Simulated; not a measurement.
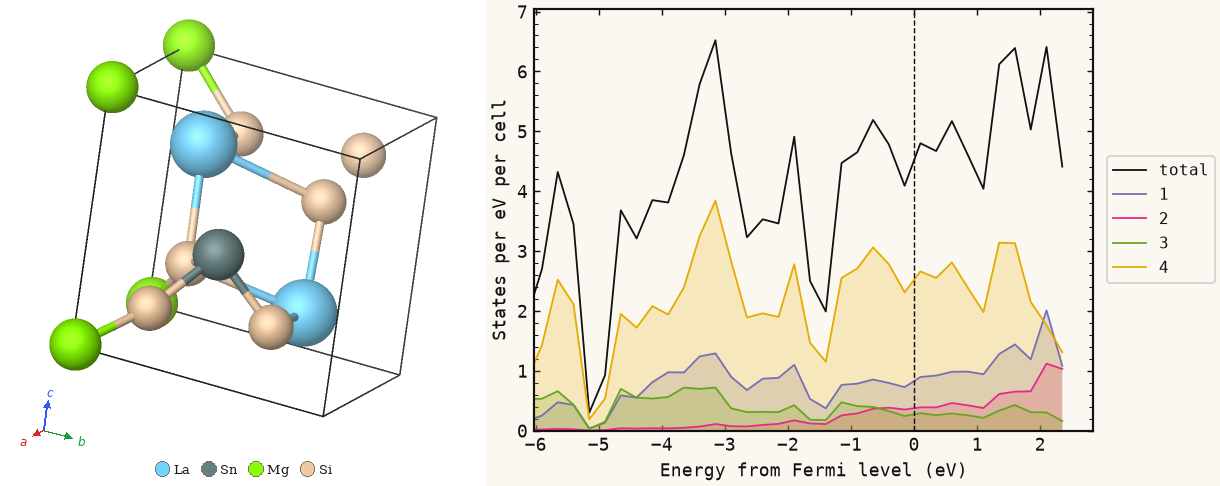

Density of states, beside the structure. Energies are counted from the Fermi level. The partial curves are projected on Löwdin-orthogonalised atomic shells.

System: La2MgSi6Sn, space group P1 (No. 1), 10 atoms in the cell, a cell with substituted atoms; a = 6.14 Å, b = 6.15 Å, c = 6.09 Å, α = 61.12°, β = 58.31°, γ = 59.79°.

Method: DFT with r2SCAN, PAW plane waves, no spin polarisation, 4×4×4 k mesh.

Q: The numbered curves are projections. Which is which? The candidates: La 4f, La 5d, Si 3p, Si 3s.

A: 1 is La 5d; 2 is La 4f; 3 is Si 3s; 4 is Si 3p.

Q: What is the density of states at the Fermi level?

A: It is a metal. The density of states at the Fermi level is about 4.4 per eV and cell (mean within 0.25 eV), or 0.44 per atom.

The structure was built from a prototype or by substitution, so it need not be a known phase. The atoms aren't at rest in this cell (largest force 10.9 eV/Å), so the relaxed material can differ. The cell is at 66 GPa in this functional.

The run behind this (10 atoms in its input) took 3.7 min of wall time on 2 threads (processor not recorded). The program was a development build.
